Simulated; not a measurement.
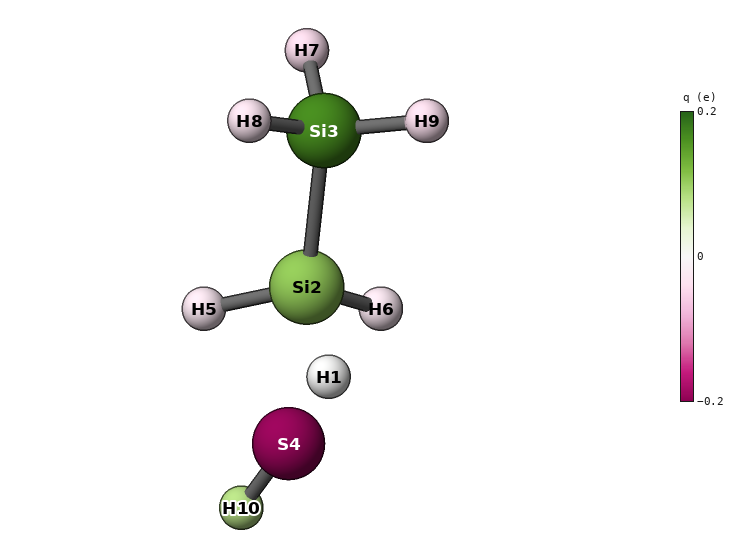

Atoms are coloured by their Mulliken charges. The species is neutral and a spin doublet. Geometry: start. Level of theory: UKS PBE0-D4/def2-SVP.

Question: Which atom carries the highest charge (most positive or least negative)?

Answer: Si3 (0.17 e).

Question: And the lowest?

Answer: S4 (−0.19 e).

List the Mulliken charges.

```json
{"atom": "H1", "value (e)": "0.00"}
{"atom": "Si2", "value (e)": "0.11"}
{"atom": "Si3", "value (e)": "0.17"}
{"atom": "S4", "value (e)": "−0.19"}
{"atom": "H5", "value (e)": "−0.03"}
{"atom": "H6", "value (e)": "−0.03"}
{"atom": "H7", "value (e)": "−0.04"}
{"atom": "H8", "value (e)": "−0.03"}
{"atom": "H9", "value (e)": "−0.04"}
{"atom": "H10", "value (e)": "0.08"}
```

Mulliken values depend strongly on the basis set and can even reverse the polarity of a bond.

The PBE0-D4/def2-SVP run behind this (10 atoms in its input) took 53 s of wall time on 4 threads of Arm Neoverse V1. The host was shared, so the time is rough. The program was a development build.
